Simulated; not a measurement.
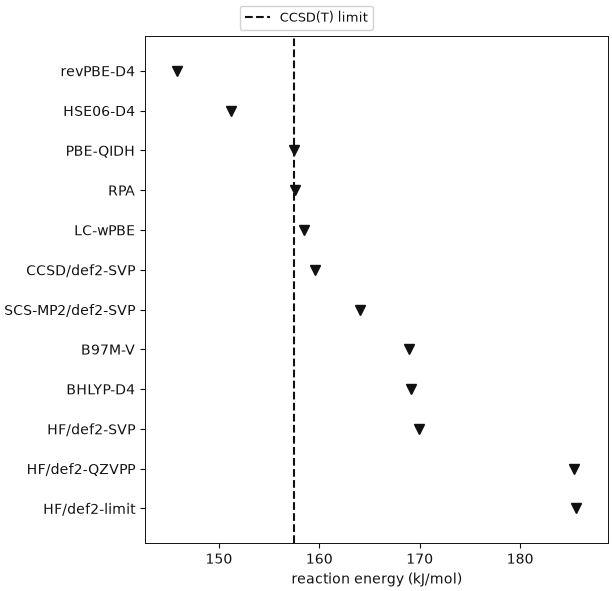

Electronic reaction energy of Si₂H₄OF₂ (O[Si](F)(F)[SiH3]) + CH₄ (C) → CH₇FOSi₂ (C[Si](O)(F)[SiH3]) + HF (F) (SMILES in brackets) at several levels (functionals in def2-TZVPP unless a basis is named), isolated molecules at PBE0-D4 triple-zeta geometries, minima by their frequencies, no zero-point or thermal terms. The line is frozen-core CCSD(T) at the basis limit (MP2 extrapolated from triple and quadruple zeta, plus CCSD(T) less MP2 in a smaller set). PBE-QIDH and RPA hold a correlation term that converges slowly with the basis, so part of the distance to the limit is basis error. No dispersion term is added to PBE-QIDH and LC-wPBE. The distance of CCSD/def2-SVP, SCS-MP2/def2-SVP and HF/def2-SVP to the limit includes basis error.

What do zero-point energy and temperature add?

Answer. Zero-point change −4.4 kJ/mol; at 298.15 K and 1 bar the CCSD(T) limit plus thermal terms gives an enthalpy of reaction of 154.6 and a free energy of 153.2 kJ/mol (harmonic PBE0-D4 modes, ideal gas).

Give the values.

Answer.
```csv
level,kJ/mol,less CCSD(T) limit
revPBE-D4,145.8,−11.7
HSE06-D4,151.2,−6.3
PBE-QIDH,157.5,0.0
RPA,157.6,0.1
LC-wPBE,158.5,1.0
CCSD/def2-SVP,159.6,2.1
SCS-MP2/def2-SVP,164.0,6.6
B97M-V,169.0,11.5
BHLYP-D4,169.1,11.7
HF/def2-SVP,170.0,12.5
HF/def2-QZVPP,185.3,27.9
HF/def2-limit,185.6,28.1
CCSD(T) limit,157.5,0.0
```
